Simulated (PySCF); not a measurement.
NMR shielding calculation, with input and output: C₃H₉NSi₂

The run: NMR shielding calculation of C₃H₉NSi₂, SMILES C=NC1[SiH2]C[SiH2]1. Method and program: GIAO PBE0/pcSseg-1 NMR shielding, non-relativistic, gas phase (PySCF 2.14.0).

The geometry comes from this level: GFN2-xTB. It belongs to a series of runs on one base structure; here: PBE0/pcSseg-1; aux def2-universal-jkfit; conv 1e-08. Figures and captions count atoms from 1; the log counts them from 0 in places.

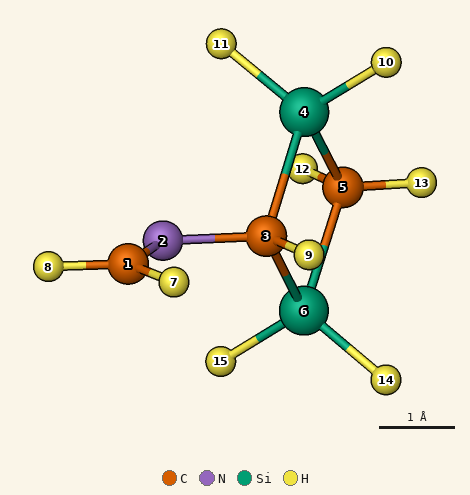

**Figure 1.** The structure as given in the input (ball-and-stick view, seen at a tilt; atoms are numbered from 1 in the order of the input). Bond lengths as drawn: C–H 1.08 to 1.10 Å, C–N 1.26 to 1.41 Å, C–Si 1.92 to 1.94 Å and H–Si 1.46 to 1.47 Å.

### Input file
```
{"job": {"kind": "nmr", "xc": "PBE0", "basis": "pcSseg-1", "pop": true, "scf": {"aux": "def2-universal-jkfit", "conv": 1e-08}}, "charge": 0, "multiplicity": 1}
C      2.749152    -0.012136     0.077223
N      1.569591    -0.277186    -0.260798
C      0.469505     0.269978     0.430898
Si    -0.813066    -1.101207     0.917719
C     -2.063398    -0.267841    -0.275253
Si    -0.799866     1.079341    -0.792546
H      3.014215     0.646651     0.914472
H      3.562292    -0.451701    -0.481194
H      0.786899     0.922244     1.264397
H     -1.185174    -1.044582     2.335061
H     -0.392945    -2.449649     0.550290
H     -2.399569    -0.904777    -1.089021
H     -2.959906     0.116242     0.204732
H     -1.168600     2.443542    -0.399961
H     -0.373542     1.039073    -2.187725
```

The first line tells a small driver script what to run in PySCF; the rest is the geometry in Å.

Hardware: 1 CPU thread, shared host.

Run as:
```bash
OMP_NUM_THREADS=1 python <driver script> task.json out
```

### The program's output
```
final grid: 116816 points
cycle   1  E = -752.8802606292  dE =  5.293e-01  |g| = 4.435e-01  |ddm| = 3.510e+00
cycle   2  E = -752.8346392663  dE =  4.562e-02  |g| = 6.085e-01  |ddm| = 1.034e+00
cycle   3  E = -752.9292000530  dE = -9.456e-02  |g| = 1.140e-01  |ddm| = 6.696e-01
cycle   4  E = -752.9316810490  dE = -2.481e-03  |g| = 4.338e-02  |ddm| = 1.015e-01
cycle   5  E = -752.9321116722  dE = -4.306e-04  |g| = 7.995e-03  |ddm| = 3.848e-02
cycle   6  E = -752.9321259501  dE = -1.428e-05  |g| = 2.738e-03  |ddm| = 1.120e-02
cycle   7  E = -752.9321279152  dE = -1.965e-06  |g| = 3.442e-04  |ddm| = 3.143e-03
cycle   8  E = -752.9321279441  dE = -2.887e-08  |g| = 1.021e-04  |ddm| = 4.042e-04
cycle   9  E = -752.9321279463  dE = -2.140e-09  |g| = 3.782e-05  |ddm| = 1.302e-04
converged SCF energy = -752.9321279463

GIAO shielding tensors (ppm)
atom      isotropic    diamagn.    paramagn.     s11        s22        s33       span
  0 C       40.839     253.747    -212.908    -54.584     66.948    110.153    164.738
  1 N     -145.626     327.277    -472.902   -531.986   -178.903    274.012    805.998
  2 C      125.207     255.979    -130.771    100.346    117.745    157.531     57.185
  3 Si     376.495     880.331    -503.836    341.394    359.714    428.376     86.982
  4 C      195.971     257.888     -61.916    178.266    204.220    205.428     27.162
  5 Si     376.440     880.353    -503.913    341.429    359.811    428.080     86.652
  6 H       24.400      30.752      -6.352     21.452     24.934     26.813      5.361
  7 H       25.034      29.505      -4.472     23.125     24.195     27.780      4.655
  8 H       27.686      33.314      -5.629     26.823     27.146     29.088      2.265
  9 H       26.709      29.549      -2.841     23.763     24.861     31.502      7.739
 10 H       26.850      29.349      -2.499     24.051     24.888     31.613      7.562
 11 H       30.860      30.343       0.517     27.095     27.294     38.190     11.094
 12 H       31.076      29.925       1.151     27.398     27.449     38.382     10.984
 13 H       26.707      29.612      -2.905     23.760     24.863     31.498      7.738
 14 H       26.853      29.413      -2.560     24.047     24.897     31.615      7.568
```

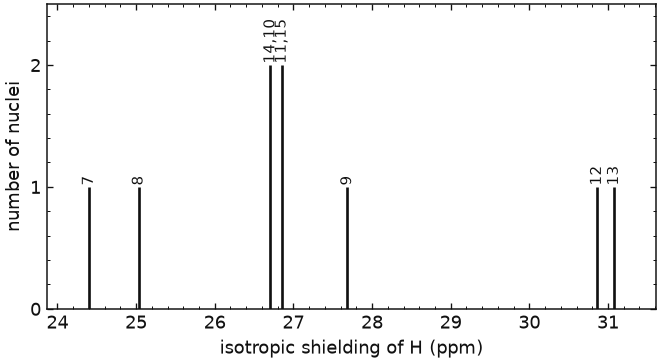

**Figure 2.** Isotropic shieldings of the hydrogen nuclei in this fixed geometry, labelled by atom number; shielding grows to the right, so chemical shift grows to the left. The least shielded is H7 (24.4 ppm), the most shielded H13 (31.1 ppm).

### Key numbers

| quantity | value |
| --- | --- |
| outcome | converged |
| total energy | −752.932128 hartree |
| HOMO | −6.99 eV |
| LUMO | −0.15 eV |
| dipole moment | 1.06 D |
| isotropic shielding, C | 40.8 to 196.0 ppm |
| isotropic shielding, N | −145.6 ppm |
| isotropic shielding, Si | 376.4 to 376.5 ppm |
| isotropic shielding, H | 24.4 to 31.1 ppm |
| wall time | 16 s |
| peak memory | 0.96 GiB |

### Remarks

Settings chosen away from the usual ones: PBE0/pcSseg-1; aux def2-universal-jkfit; conv 1e-08.

Hardware used: one thread of Arm Neoverse V1. The machine was shared with other jobs.
